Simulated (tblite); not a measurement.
# Frequency calculation, with input and output: C₂H₉GaO₂

System: C₂H₉GaO₂.
Method: GFN2-xTB harmonic vibrations, gas phase (tblite 0.8.0).

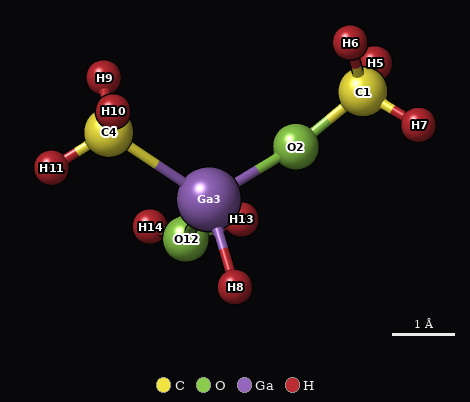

Figure 1. The structure as given in the input (ball-and-stick view, seen at a tilt; atoms are numbered from 1 in the order of the input). Sticks mark near contacts. Bond lengths as drawn: C–Ga 2.03 Å, C–H 1.09 to 1.10 Å, C–O 1.40 Å, Ga–H 1.55 Å, Ga–O 1.78 to 2.17 Å and H–O 0.96 to 0.97 Å.

### Key numbers

```tsv
quantity	value
outcome	converged
total energy	−495.7511 eV
zero-point energy	63.6950 kcal/mol
hardware	1 CPU thread, shared host
peak memory	0.31 GiB
```

### The input
```
{"job": {"kind": "ir", "xc": "GFN2-xTB", "basis": "xTB"}, "charge": 0, "multiplicity": 1}
C     -2.138021    -0.479122     0.334522
O     -1.004175    -0.077073    -0.388286
Ga     0.577141     0.736062    -0.499794
C      2.149124    -0.024692     0.530465
H     -2.536822    -1.401951    -0.102789
H     -1.899226    -0.670680     1.383985
H     -2.913151     0.291631     0.288763
H      0.381945     2.169345    -1.049918
H      2.033042    -1.108690     0.616006
H      2.214261     0.377312     1.543297
H      3.099817     0.179585     0.037017
O      0.673070    -0.119802    -2.487402
H     -0.270961    -0.316969    -2.384503
H      1.099499    -0.841158    -2.961850
```

The first line tells a small driver script what to run in tblite; the rest is the geometry in Å.

Run as:
```bash
OMP_NUM_THREADS=1 python <driver script> task.json out
```

### The program's output
```
mode    cm-1     km/mol
  1      36.2     15.47
  2      60.6      0.45
  3      73.7      1.93
  4      77.3      0.07
  5      93.0     23.83
  6     106.8      5.98
  7     127.1     58.86
  8     154.2     21.37
  9     241.2     31.13
 10     268.3    130.55
 11     352.4    145.10
 12     410.5    161.90
 13     489.1    123.36
 14     507.3     64.34
 15     535.3    140.30
 16     636.5    129.65
 17     680.9    174.07
 18    1094.7    206.84
 19    1140.5      0.59
 20    1148.0      7.98
 21    1283.4      5.86
 22    1414.6    113.43
 23    1425.0     31.67
 24    1451.4      0.74
 25    1463.4      0.77
 26    1491.8      0.87
 27    1494.4      0.87
 28    1696.2    458.28
 29    2904.5     75.66
 30    2925.6     52.34
 31    2937.7     34.34
 32    2941.6     52.15
 33    2962.7     27.84
 34    2975.4     32.50
 35    3409.7    110.78
 36    3544.0     24.66
ZPE 266.499  H(298)-E 299.201  G(298)-E 171.498 kJ/mol  S 428.32 J/(mol K)
```

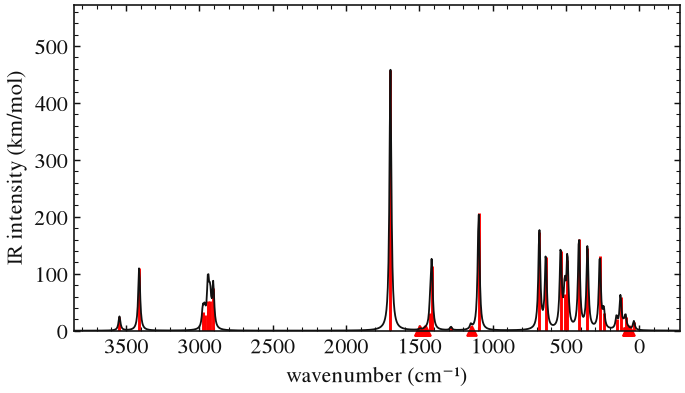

Figure 2. Harmonic infrared spectrum, unscaled: sticks (degenerate modes added up, dark ones marked on the axis) with a Lorentzian envelope of 16 cm⁻¹ full width, scaled to the tallest stick. 36 modes from 36 to 3544 cm⁻¹, none imaginary. The strongest line is at 1696 cm⁻¹ (458 km/mol).

Cost: the GFN2-xTB harmonic vibrations run behind this (14 atoms in its input) needed 0.29 s of wall time on one thread of Arm Neoverse V2. The machine was shared with other jobs.
